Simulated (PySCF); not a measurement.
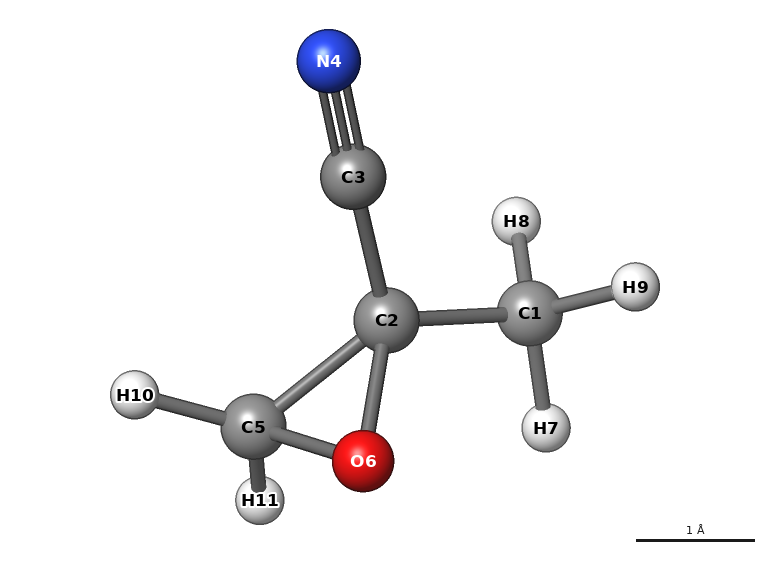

The view is orthographic, and the bar gives the scale. The computed structure is the end point of a PBE0-D3(BJ)/def2-SVP optimisation. No frequency run is at hand to confirm it as a minimum.

Give an XYZ file in the frame of the picture: x to the right, y up, z towards the viewer, origin at the mean of the atomic positions.

```xyz
11
C4H5NO
C    1.17   0.11  -0.63
C   -0.04   0.05   0.26
C   -0.33   1.27   1.01
N   -0.53   2.25   1.58
C   -1.17  -0.85  -0.03
O   -0.24  -1.14   0.99
H    1.31  -0.86  -1.12
H    1.06   0.89  -1.40
H    2.07   0.34  -0.04
H   -2.18  -0.58   0.31
H   -1.12  -1.48  -0.93
```

Timing: the PBE0-D3(BJ)/def2-SVP geometry optimisation behind this (11 atoms in its input) took 16 s (wall time) on one thread (processor not recorded).
